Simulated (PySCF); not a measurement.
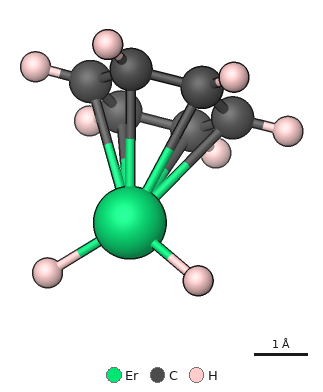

This is the input geometry for a relaxation of C$_{6}$H$_{8}$Er (charge +1). Style: ball-and-stick. Shown at a tilt.

The start is a saddle point found before, displaced along its imaginary mode.

Computed with PySCF, RKS B3LYP, Er lcecp-1-SVP with ECP57, C def2-SVP, H def2-SVP; non-relativistic Hamiltonian with scalar-relativistic core potentials; density fitting.

Input
```
mol = gto.M(atom='''
Er    -0.00000     0.00350    -0.81560
C      1.22020     0.70233     1.78363
C      0.00000     1.40525     1.78301
C     -1.22020     0.70233     1.78363
C     -1.22079    -0.70453     1.77932
C     -0.00000    -1.40665     1.77301
C      1.22079    -0.70453     1.77932
H      2.16788     1.24717     1.79991
H      0.00000     2.49882     1.81166
H     -2.16788     1.24717     1.79991
H     -2.16781    -1.25012     1.79078
H     -0.00000    -2.50035     1.79021
H      2.16781    -1.25012     1.79078
H      1.64579    -0.25000    -1.84435
H     -1.64579    -0.25000    -1.84435''',
    basis={'Er': 'lcecp-1-SVP', 'C': 'def2-SVP', 'H': 'def2-SVP'},
    ecp={'Er': 'lcecp-1-SVP'},
    charge=1, spin=0)
mf = dft.RKS(mol, xc='B3LYP')
mf.grids.atom_grid = (50, 194)  # f atoms: at least (60, 302), unpruned
mf = mf.density_fit()  # Er AutoAux, C def2-universal-JKFIT, H def2-universal-JKFIT
mf.conv_tol = 1e-08; mf.max_cycle = 55
mf.kernel(dm0)
# quasi-Newton relaxation in Cartesian coordinates to a largest gradient under 0.00045 Eh/bohr, steps kept in the point group
```

Command:
```bash
OMP_NUM_THREADS=4 python run.py
```

**What does the optimiser find from here?**

After 14 geometry steps the energy has fallen by 18.0 kJ/mol. Largest force component: 0.21 eV/Å at the start, 0.0062 eV/Å at the end. The largest moves after the best rigid fit, 0.72 Å, are those of H14 and H15. Largest moves by element: H 0.72 Å, Er 0.32 Å, C 0.24 Å. Near-neighbour distances that change, for instance: Er1–C2 2.955 → 2.844 Å, Er1–C3 2.953 → 2.854 Å, Er1–C6 2.948 → 2.860 Å, Er1–H14 1.957 → 1.928 Å.

History of the run:

```
step  E − E(0), kJ/mol  largest force component, eV/Å
   0              0.00                         0.2136
   1             -0.44                         0.1473
   2             -3.70                         0.2539
   3             -8.31                         0.1788
   4            -10.97                         0.2580
   5            -12.24                         0.1905
   6            -15.60                         0.1160
   7            -17.15                         0.1805
   8            -17.36                         0.2590
   9            -17.61                         0.2058
  10            -17.72                         0.1691
  11            -17.82                         0.1291
  12            -17.94                         0.0306
  13            -17.96                         0.0134
  14            -17.97                         0.0062
```

The structure at the end:

```xyz
15

Er    0.0000    0.3245   -0.7742
C     1.2191    0.7480    1.7602
C     0.0000    1.4450    1.8511
C    -1.2191    0.7480    1.7602
C    -1.2199   -0.6534    1.6096
C     0.0000   -1.3496    1.5440
C     1.2199   -0.6534    1.6096
H     2.1669    1.2882    1.8288
H     0.0000    2.5290    1.9976
H    -2.1669    1.2882    1.8288
H    -2.1643   -1.1972    1.5485
H     0.0000   -2.4351    1.4199
H     2.1643   -1.1972    1.5485
H     1.5528   -0.6973   -1.2858
H    -1.5528   -0.6973   -1.2858
```

After the run, drawn alike:

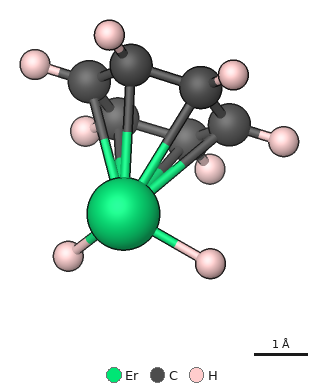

The PySCF run behind this (15 atoms in its input) took 95 s (wall time) on 4 threads of Arm Neoverse V1. The host was shared with other jobs, which can slow a run.
